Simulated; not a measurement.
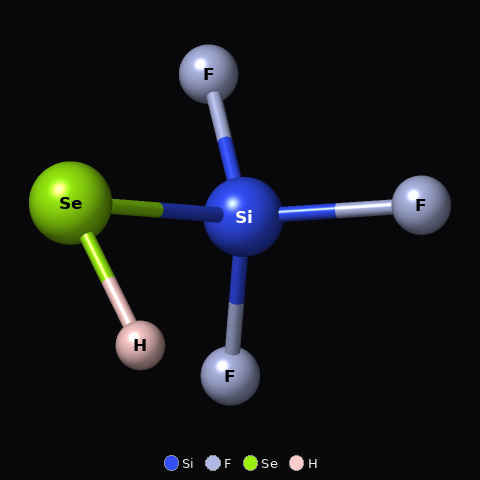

Harmonic vibrations computed with RKS PBE0-D4/def2-TZVP at a stationary point of the same level.

> How many imaginary frequencies does it have?

A minimum: no imaginary frequency, and the lowest mode lies at 113 cm⁻¹.

> How many vibrational modes are there, and where do they lie?

12 modes: 113, 174, 197, 268, 320, 322, 493, 669, 861, 981, 997, 2442 cm⁻¹.

The PBE0-D4/def2-TZVP vibrational analysis behind this (6 atoms in its input) took 44 s (wall time) on 8 threads of Arm Neoverse V1. The host was shared with other jobs. The program was a development build.
